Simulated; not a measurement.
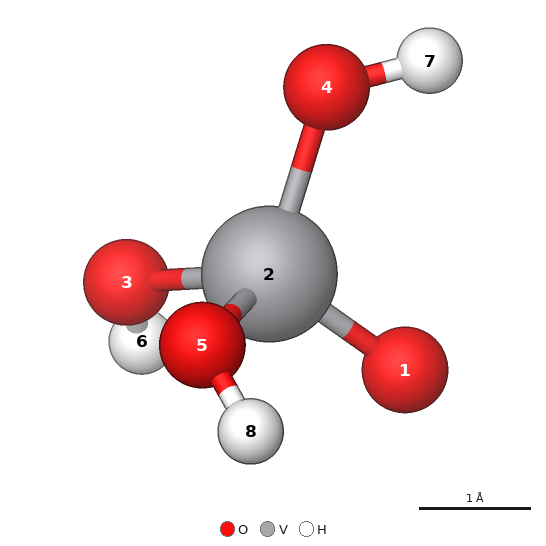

Atoms carry their numbers in the input. The species is neutral and a spin singlet. The computed structure is the end point of a PBE-D4/def2-SVP optimisation. No frequency run is at hand to confirm it as a minimum.

Give the bond lengths.

| bond | length (Å) |
| --- | --- |
| O1–V2 | 1.574 |
| V2–O3 | 1.775 |
| V2–O4 | 1.775 |
| V2–O5 | 1.775 |
| O3–H6 | 0.976 |
| O4–H7 | 0.976 |
| O5–H8 | 0.976 |

Run time: a run of the calculation behind this (8 atoms in its input) needed 9.5 s of wall time on 4 threads of Arm Neoverse V2. The host was shared with other jobs. The program was a development build.
